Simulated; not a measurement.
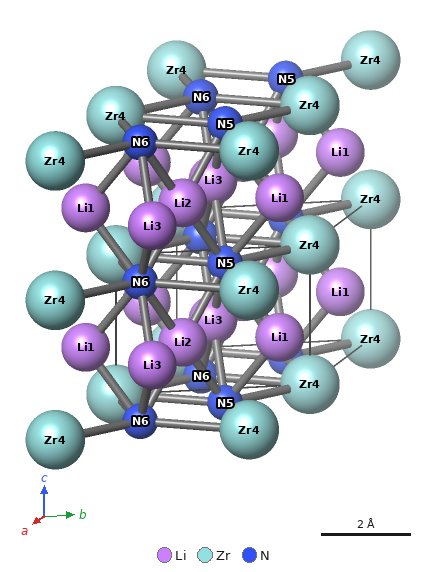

A crystal of Li₃ZrN₂ (a generated structure, set up in P6/mmm), before the relaxation. The picture is a ball-and-stick view of the cell of the calculation, repeated 2 × 1 × 2 with one cell outlined, seen slightly off an axis.

Theory: DFT PBE, scalar-relativistic, plane waves, PAW; settings changed.

Input file:
```yaml
crystal:
  lattice:
    - [4.4989754626, 0.0, 0.0]
    - [-2.2494877313, 3.8962270416, 0.0]
    - [0.0, 0.0, 3.2562525458]
  atoms:
    - { symbol: Li, position: [0.5, 0.0, 0.5] }
    - { symbol: Li, position: [0.5, 0.5, 0.5] }
    - { symbol: Li, position: [0.0, 0.5, 0.5] }
    - { symbol: Zr, position: [0.0, 0.0, 0.0] }
    - { symbol: "N", position: [0.3333333333, 0.6666666667, 0.0] }
    - { symbol: "N", position: [0.6666666667, 0.3333333333, 0.0] }
basis:
  ecutwfc: 420
  ecutrho_ratio: 6
kpoints:
  mp_grid: { grid: [12, 12, 12] }
hamiltonian:
  xc: pbe
scf:
  occupations: { method: gaussian, width: 0.1 }
  lower_state_search: standard
output:
  forces: true
  eigenvalues: true
  stress: true
relax:
  adjacent_minimum: "off"
  f_tol: 0.01
  max_steps: 80
  cell: { stress_tol: 0.05 }
```

Launched with:
```bash
dft run input.yaml --threads 1 --pin off --max-ram 2560MiB --backend cpu --events-out ev --progress --plain --runs-dir out
```

Q: What does the optimiser find from here?

A: The energy falls by 0.4 meV per atom in 3 accepted moves (5 points after the start). All forces vanish by symmetry, so only the cell relaxes. Pressure: 0.04 GPa at the start and 0.00 GPa at the end. The SCF was repeated twice at an unchanged geometry on a basis and grid sized afresh for the cell, which shifted the energy by less than 0.05 meV per atom at most. The atoms keep their places relative to the cell (all moves are under 0.005 Å). The volume changes by +0.1 %, with a = b 4.499 → 4.484 Å (−0.3 %), c 3.256 → 3.281 Å (+0.7 %). Some distances before and after: Zr4–Zr4 3.256 → 3.281 Å, Zr4–N5 2.597 → 2.589 Å, Li1–Li2 2.249 → 2.242 Å, Li1–N5 2.083 → 2.089 Å. The space group stays P6/mmm (No. 191). Cost: 2.2 min on 1 thread of Intel(R) Xeon(R) Processor @ 2.50GHz (Skylake/Cascade Lake) (shared host), peak memory 0.5 GiB.

History of the run:

```tsv
step	E − E(0), meV/atom	pressure, GPa	volume, Å³/atom	note
0	0.00	0.04	9.513	
1	-0.40	0.21	9.500	
2	-0.40	0.01	9.517	
3	-0.41	0.02	9.517	same geometry, new basis
4	-0.41	0.00	9.519	
5	-0.41	0.00	9.519	same geometry, new basis
```

The structure at the end:

```xyz
6
Lattice="4.4836 0.0000 0.0000 -2.2418 3.8829 0.0000 0.0000 0.0000 3.2806" Properties=species:S:1:pos:R:3 pbc="T T T"
Li    2.2418    0.0000    1.6403
Li    1.1209    1.9414    1.6403
Li   -1.1209    1.9414    1.6403
Zr    0.0000    0.0000    3.2806
N     0.0000    2.5886    3.2806
N     2.2418    1.2943    3.2806
```
